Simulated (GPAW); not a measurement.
## 1T-PbO2 monolayer: dipole along the normal against field, fitted and tested on a withheld row

System: 1T-PbO2 monolayer, 2 O and 1 Pb in the cell. Cell as run: a = 3.358, b = 3.358, c = 20.151 Å, angles 90.0, 90.0, 120.0°, 3 atoms. From the study “Screening of a field by 1T-PbO2 monolayer”.

Method: GPAW, PAW setups; layer in a repeated cell with vacuum, relaxation of atoms and in-plane cell; induced dipole against applied field (GPAW 26.7.0). Settings shared by all rows: cutoff 500 eV. The levels nearest the Fermi level on the mesh lie 1.50 eV apart, so the slab is gapped there: the smearing puts the Fermi level inside the gap, and from either face the ionisation energy is the work function plus 0.85 eV. Both are Kohn-Sham levels on the mesh, and semilocal gaps are too small, so the affinity tends to come out too large and the ionisation energy too small. The layer's cell and atoms come from the relaxation; spin-orbit coupling and temperature are left out.

The table, with one value held back:

| field (V/Å) | dipole along the normal (e·Å) |
| --- | --- |
| -0.2 | ? |
| -0.1 | -0.01719 |
| -0.05 | -0.00860 |
| 0 | -0.00019 |
| 0.05 | 0.00860 |
| 0.1 | 0.01719 |
| 0.2 | 0.03439 |
| 0.3 | 0.05160 |

Q: Fit the rows given and predict the dipole along the normal at field = -0.2 V/Å.

**Law.** In a weak field the induced dipole is proportional to the field, so the points should lie on a straight line whose intercept is the permanent dipole. In symbols, p = c0 + c1 F, with dipole along the normal in e·Å.

**Fit.** Least squares on 7 rows: the means are 0.0714286 for F and 0.0122571 for the value; the sums about the means are Sxx = 0.119286 and Sxy = 0.0205274. So c1 = Sxy/Sxx = 0.172086 and c0 = 0.0122571 − c1 × 0.0714286 = -3.4731e-5.

| field (V/Å) | computed | fit | computed − fit |
| --- | --- | --- | --- |
| -0.1 | -0.01719 | -0.017243 | 0.000053 |
| -0.05 | -0.00860 | -0.008639 | 0.000039 |
| 0 | -0.00019 | -0.000035 | -0.000155 |
| 0.05 | 0.00860 | 0.008570 | 0.000030 |
| 0.1 | 0.01719 | 0.017174 | 0.000016 |
| 0.2 | 0.03439 | 0.034382 | 0.000008 |
| 0.3 | 0.05160 | 0.051591 | 0.000009 |

The slope, 0.172 e Å²/V, is the response of the cell; times 14.40 eV Å it is a polarisability volume α of 2.48 Å³. Over the cell's area of 9.766 Å², 4πα/A = 3.19 Å, which in a slab model is d (1 − 1/ε).

**Prediction.** At field = -0.2 V/Å the law predicts -0.034452 e·Å. The computed value is -0.03439 e·Å, 0.000062 above the prediction (0.2 % of it). The row lies beyond the fitted rows, so this is an extrapolation. The miss is about equal to the rms residual of the fit, 0.000065.

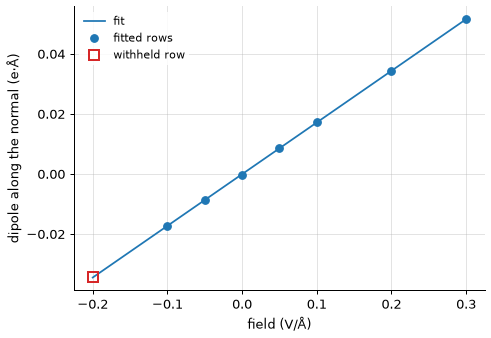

The rows, the fitted law and the withheld row.

Wall times in the study that this comes from, which may hold more runs than are used here (GPAW, whole script, PBE, PbO2, 3 atoms, k-mesh 12×12, cutoff 500 eV): 8 runs, 48 s to 3.1 min each, on 1 thread of Arm Neoverse V1, shared host.

[Hosts, paths, dates, database ids (printed as entryN), source tags and the programs' standing remarks are cut or masked in the printed files.]
